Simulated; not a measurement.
**Single-point calculation, with input and output: WI$_{6}$**

- system: WI$_{6}$ (Fm-3m, 7 atoms in the cell)
- method: DFT, PBE, plane waves, PAW, no spin polarisation

The structure was made by a generator, so it may or may not be a known phase. Some settings of this run were made unusual or wrong on purpose.

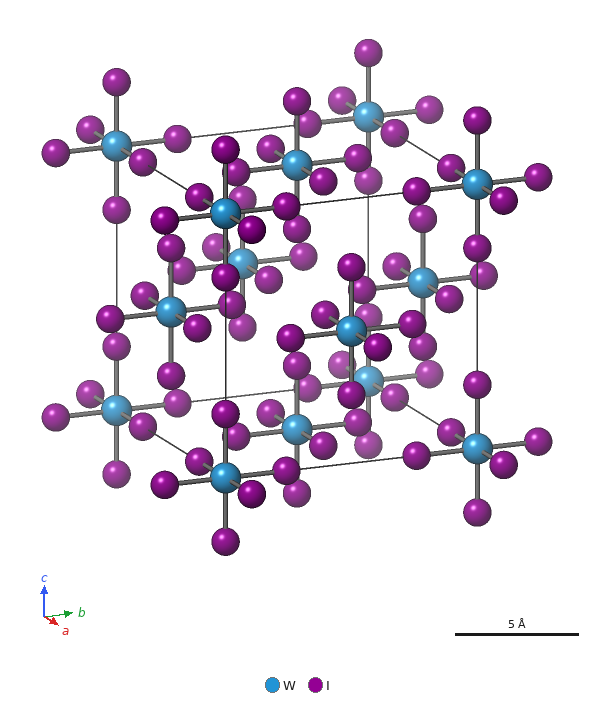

*The input geometry (ball-and-stick view of the cell 4 times as large as that of the calculation, set on its symmetry axes, seen slightly off an axis).*

Near neighbours in the crystal (not all of them lie inside the picture): W has 6 I at 2.71 Å; I has 1 W at 2.71 Å.

### Input
```yaml
crystal:
  lattice:
    - [0.0, 5.6054265878, 5.6054265878]
    - [5.6054265878, 0.0, 5.6054265878]
    - [5.6054265878, 5.6054265878, 0.0]
  atoms:
    - { symbol: W, position: [0.0, 0.0, 0.0] }
    - { symbol: I, position: [0.7585929676, 0.2414070324, 0.2414070324] }
    - { symbol: I, position: [0.2414070324, 0.7585929676, 0.7585929676] }
    - { symbol: I, position: [0.2414070324, 0.7585929676, 0.2414070324] }
    - { symbol: I, position: [0.7585929676, 0.2414070324, 0.7585929676] }
    - { symbol: I, position: [0.2414070324, 0.2414070324, 0.7585929676] }
    - { symbol: I, position: [0.7585929676, 0.7585929676, 0.2414070324] }
basis:
  ecutwfc: 420
kpoints:
  mp_grid: { grid: [6, 5, 7] }
hamiltonian:
  xc: pbe
scf:
  occupations: { method: gaussian, width: 0.01 }
  max_iter: 80
output:
  forces: true
  eigenvalues: true
  stress: true
```

Machine: 4 threads of Intel Xeon @ 2.50GHz (Skylake/Cascade Lake), 12 GiB of memory available, shared host.

Launched with:
```bash
dft run input.yaml --threads 4 --pin off --max-ram 8192MiB --backend cpu --events-out ev --progress --plain --runs-dir out
```

### What the program printed
```
Warning: crystal.symmetry: narrowed to the stabiliser of the k-point mesh — unitary ops 48 → 2; excluded 46 operations that carry a point of the 6×5×7 mesh (shift [0, 0, 0]) off the mesh (the run samples exactly the mesh kpoints.mp_grid names, as under crystal.symmetry.detect: false, and its converged state has the mesh's symmetry, not the crystal's; ε∞, the Born charges and the force constants of a linear response (`dielectric:` by the response, `phonons.method: dfpt`) are averaged over those of the crystal's operations that the state keeps within a tolerance, where `mesh_tensors`, `unaveraged_element` or `gamma_mean_max_change_ev_ang2` stands beside them; a row that `dielectric.field_direction` solves alone is averaged likewise, with nothing beside; a Γ-centred mesh of equal divisions is mapped onto itself by every operation and keeps the whole group, as does a half-shifted one under kpoints.further_shifts: images)
Engine: dft, x86_64-unknown-linux-gnu
Pseudopotentials: kind: paw
Pseudopotential: W, paw, valence charge 14, recommended cutoff 420 eV (normal), W.paw
Pseudopotential: I, paw, valence charge 17, recommended cutoff 420 eV (normal), I.paw
Functional definition: PBE
  parameter kappa = 0.804
  parameter beta = 0.06672455060314922
  exchange = pbe_x(kappa = kappa, mu = beta*pi^2/3)
  correlation = pbe_c(beta = beta)
Crystal: 7 atoms, lattice volume = 352.254 Å³
Basis set: ecut = 420 eV, 6855 PW (Γ), exchange–correlation on 108×108×108 points (8 copies of the dense FFT grid, shifted against one another)
Bands: 70, of which v1, the nominal top of the filled ones, is band 58 counted from 1 (57 counted from 0)
Symmetry: 2 space group operations
k-points: 106 of 210
Non-local potential: W, projectors of the file, l = 0: 3, l = 1: 2, l = 2: 2, l = 3: 1
Non-local potential: I, projectors of the file, l = 0: 2, l = 1: 2, l = 2: 2, l = 3: 2
PAW form: soft (Blöchl's): semilocal exchange-correlation on the pseudo side does not see the compensation charge
PAW one-centre angular grid: W, 590 points (default); XC on 64 Gauss nodes
PAW one-centre angular grid: I, 590 points (default); XC on 64 Gauss nodes
Initial density: superposition of atomic densities (neutral atoms: chi_scale 0, normalization atom), corrected by the library's trained network
Initial wavefunctions: pseudopotential atomic-orbital guess
Functional: x = pbe(κ = 0.804, μ = 0.2195149727645171), c = pbe(β = 0.06672455060314922)
SCF iter   1: F=—  HF=-55462.375317 eV  |F-HF|=—  |Δ(HF+E_count)|=         —  Δρ=6.89e-3  dr2=6.35e-1  ethr=1.77e-3  ⟨swp⟩=9.3  Hψ=32800  notcnv=0  defer=34
preconditioner: auto → Resta (q_TF=auto, 2.267 Å⁻¹)  ε∞=3.4  [insulator: Δε(μ)=0.205 eV  Ē_g=8.860 eV  σ=0.010 eV  W_gap=1.00  n_scr=64 (ndim 8)  ℏωp=13.7 eV  f_vac=0.269  D(μ)=0.00/eV (n_scr^D=0)  ε∞_Penn≈3.4  vacuum switching on, ρ_ref=5.7e-3 e/Å³]
SCF iter   2: F=—  HF=-55462.510969 eV  |F-HF|=—  |Δ(HF+E_count)|=   1.36e-1  Δρ=1.53e-2  dr2=2.89e0  ethr=5.48e-4  ⟨swp⟩=3.5  Hψ=12240  notcnv=0  defer=723  recentre
preconditioner: auto → LDOS  [metal: Δε(μ)=0.008 eV  Ē_g=8.744 eV  σ=0.010 eV  W_gap=0.41  n_scr=64 (ndim 8)  ℏωp=13.7 eV  f_vac=0.271  D(μ)=5.90/eV (n_scr^D=26)  β→1.0]
SCF iter   3: F=—  HF=-55462.330873 eV  |F-HF|=—  |Δ(HF+E_count)|=   1.80e-1  Δρ=2.28e-3  dr2=4.76e-2  ethr=5.48e-4  ⟨swp⟩=3.0  Hψ=9624  notcnv=0  defer=723
SCF iter   4: F=—  HF=-55462.327404 eV  |F-HF|=—  |Δ(HF+E_count)|=   3.47e-3  Δρ=8.40e-4  dr2=6.10e-3  ethr=4.10e-5  ⟨swp⟩=3.0  Hψ=9435  notcnv=0  defer=506
automatic band count: iteration 4 solves 68 bands in place of 70: the levels show a gap, and the empty bands left out lie too high to hold charge; the band table lists the bands solved (type scf.n_extra_bands for more)
SCF iter   5: F=—  HF=-55462.326912 eV  |F-HF|=—  |Δ(HF+E_count)|=   4.92e-4  Δρ=2.75e-4  dr2=7.05e-4  ethr=5.26e-6  ⟨swp⟩=3.0  Hψ=9578  notcnv=0  defer=506
SCF iter   6: F=—  HF=-55462.326868 eV  |F-HF|=—  |Δ(HF+E_count)|=   4.37e-5  Δρ=1.34e-4  dr2=1.70e-4  ethr=6.08e-7  ⟨swp⟩=4.3  Hψ=14622  notcnv=0  defer=715
automatic band count: iteration 6 solves 70 bands in place of 68: the levels no longer show a gap clear of their residuals, so the SCF keeps every band
SCF iter   7: F=—  HF=-55462.326854 eV  |F-HF|=—  |Δ(HF+E_count)|=   1.37e-5  Δρ=3.38e-5  dr2=8.91e-6  ethr=1.46e-7  ⟨swp⟩=1.1  Hψ=8600  notcnv=0  defer=715
SCF iter   8: F=—  HF=-55462.326803 eV  |F-HF|=—  |Δ(HF+E_count)|=   5.16e-5  Δρ=5.45e-6  dr2=1.33e-7  ethr=7.68e-9  ⟨swp⟩=2.0  Hψ=7905  notcnv=0  defer=715
SCF iter   9: F=-55462.326803 eV  HF=-55462.326803 eV  |F-HF|=6.70e-9  |Δ(HF+E_count)|=   3.87e-9  Δρ=1.72e-6  dr2=1.25e-8  ethr=8.62e-11  ⟨swp⟩=16.4  Hψ=43717  notcnv=0
SCF 1 converged in 9 iterations: F = -55462.326803 eV  dr2 = 1.25e-8
  greatest PAW one-centre occupation: 1.000 electrons in one spin orbital (limit 2), on the W atom at site 0 (counted from 0), in its partial waves of l = 0
SCF converged after 9 iterations
Free energy (F): -55462.326803 eV
Harris-Foulkes:  -55462.326803 eV  (|F-HF|=6.70e-9)
Internal energy: -55462.326662 eV  (E = F + TS)
E sigma→0 (E₀):  -55462.326732 eV
Entropy (-TS):   -0.000140 eV (-0.020 meV/atom)
Fermi energy:    3.261480 eV
--- Per-component energies (eV) ---
  E_band       = -2888.760176
  E_kinetic    = 1574.287783
  E_local      = -16854.372186  (includes V_loc(G=0)·N_el)
  E_nonlocal   = -546.404058
  E_hartree    = 8279.171655
  E_xc         = -1029.292887
  E_vxc        = -1001.930055  (∫ρ·V_xc dr)
  E_paw        = -37456.621878  (= ΣΔE_a)
  E_vpaw       = -2618.686439  (= ΣTr[D̂ρ^β])
  E_aug_tail   = -0.000159  (compensation charges beyond the density's cutoff)
  E_ewald      = -9429.094933
  E_smearing   = -0.000140  (= −TS)
  E_closure    = 0.000000  (closes the sum)
  Σ components = -55462.326803   (vs F -55462.326803, Δ=0.00e0)
--- Forces (eV/Å), atoms counted from 1 ---
  atom   1  W      0.00000000     0.00000000     0.00000000
  atom   2  I      0.00126822    -0.00000818    -0.00060055
  atom   3  I     -0.00126822     0.00000818     0.00060055
  atom   4  I      0.00000573     0.00266372    -0.00006085
  atom   5  I     -0.00000573    -0.00266372     0.00006085
  atom   6  I     -0.00056588    -0.00015109     0.00022087
  atom   7  I      0.00056588     0.00015109    -0.00022087
  max |Σ_I F_I| component: 0.00e0 eV/Å
--- Stress (GPa, compression-positive) ---
        0.361459       0.001483       0.009548
        0.001483       0.357223       0.003581
        0.009548       0.003581       0.359564
  P = ⅓ Tr σ = 0.3594 GPa (3.594 kbar)
--- Band table (eV; the first three rows and the last of 106) ---
  k-point 0: bands = ["-72.2397", "-41.1328", "-41.1325", "-41.1319", "-41.1294", "-41.1288", "-41.1282", "-41.0890", "-41.0886", "-41.0883", "-41.0877", "-41.0877", "-41.0875", "-41.0870", "-41.0866", "-41.0865", "-41.0859", "-41.0855", "-41.0853", "-40.9967", "-40.9964", "-40.9963", "-40.9961", "-40.9961", "-40.9959", "-40.9956", "-40.9955", "-40.9955", "-40.9950", "-40.9950", "-40.9949", "-36.3563", "-36.3545", "-36.3538", "-9.4122", "-8.5523", "-8.5518", "-8.5514", "-8.4408", "-8.4403", "-1.8724", "-0.1148", "-0.1147", "-0.1140", "-0.0468", "-0.0458", "0.1408", "0.1412", "0.1413", "2.2501", "2.2501", "2.2502", "2.7877", "2.7880", "2.7882", "3.2541", "3.2543", "3.2548", "3.2746", "3.2748", "3.2757", "6.6570", "6.6580", "6.7526", "7.9559", "8.0556", "9.4190", "9.4191", "9.4192", "9.7690"]
  k-point 1: bands = ["-72.2397", "-41.1328", "-41.1325", "-41.1319", "-41.1294", "-41.1288", "-41.1282", "-41.0889", "-41.0886", "-41.0883", "-41.0877", "-41.0877", "-41.0875", "-41.0870", "-41.0866", "-41.0865", "-41.0860", "-41.0855", "-41.0853", "-40.9967", "-40.9964", "-40.9963", "-40.9961", "-40.9961", "-40.9959", "-40.9956", "-40.9955", "-40.9955", "-40.9951", "-40.9950", "-40.9949", "-36.3563", "-36.3545", "-36.3538", "-9.3903", "-8.5850", "-8.5485", "-8.5480", "-8.4454", "-8.4449", "-1.7912", "-0.1726", "-0.1719", "-0.0988", "-0.0704", "-0.0700", "0.1122", "0.3178", "0.3182", "2.1321", "2.1322", "2.2873", "2.4973", "2.7492", "2.7496", "3.1625", "3.1629", "3.1992", "3.3726", "3.3821", "3.3828", "6.5393", "6.5403", "6.9550", "8.1539", "8.1771", "9.3841", "9.7035", "9.7036", "9.8984"]
  k-point 2: bands = ["-72.2397", "-41.1328", "-41.1325", "-41.1318", "-41.1293", "-41.1288", "-41.1282", "-41.0888", "-41.0884", "-41.0882", "-41.0878", "-41.0877", "-41.0874", "-41.0871", "-41.0866", "-41.0865", "-41.0861", "-41.0857", "-41.0854", "-40.9967", "-40.9964", "-40.9962", "-40.9961", "-40.9960", "-40.9959", "-40.9956", "-40.9955", "-40.9955", "-40.9951", "-40.9950", "-40.9949", "-36.3563", "-36.3545", "-36.3538", "-9.3336", "-8.6665", "-8.5390", "-8.5385", "-8.4571", "-8.4566", "-1.5887", "-0.2962", "-0.2954", "-0.0836", "0.0357", "0.0361", "0.0686", "0.5728", "0.5731", "1.8820", "1.8822", "1.9878", "2.3912", "2.7224", "2.7228", "2.9402", "2.9406", "3.0556", "3.4631", "3.5401", "3.5408", "6.3353", "6.3362", "7.4489", "8.5166", "8.6611", "9.2832", "10.1765", "10.1769", "10.3171"]
  k-point 105: bands = ["-72.2397", "-41.1328", "-41.1325", "-41.1318", "-41.1293", "-41.1288", "-41.1282", "-41.0889", "-41.0881", "-41.0877", "-41.0877", "-41.0877", "-41.0875", "-41.0870", "-41.0866", "-41.0865", "-41.0860", "-41.0860", "-41.0859", "-40.9967", "-40.9964", "-40.9961", "-40.9960", "-40.9960", "-40.9959", "-40.9956", "-40.9955", "-40.9955", "-40.9953", "-40.9950", "-40.9950", "-36.3563", "-36.3545", "-36.3538", "-9.2272", "-8.7023", "-8.5756", "-8.5661", "-8.5290", "-8.4411", "-1.2082", "-0.6390", "-0.1543", "-0.0895", "0.2294", "0.3069", "0.4759", "0.5549", "0.7361", "1.6681", "1.7738", "1.8337", "1.9565", "2.2024", "2.3787", "2.4416", "2.5146", "3.1323", "3.4305", "3.9166", "3.9848", "5.3979", "6.4906", "8.7775", "9.5495", "9.6967", "9.7676", "10.1226", "10.3531", "10.5197"]
```

### What the run reported

| quantity | value |
| --- | --- |
| outcome | converged |
| space group (tolerance 0.01 Å) | Fm-3m (225) |
| electrons treated | 116 |
| free energy | −55462.3268 eV |
| Fermi energy | 3.261 eV |
| gap on the k-point mesh | 0.01 eV |
| pressure | 0.36 GPa |
| largest force (length of the vector) | 0.003 eV/Å |
| wall time | 43 s (CPU time 2.8 min) |
| peak memory | 2 GiB |

The input was spoiled on purpose: a mesh that breaks the symmetry (`kpoints.mp_grid.grid`). The run converged; whether the setting changed the result can't be told without a sound run beside it. The program warns: the k-point mesh lowers the symmetry that the run can use.
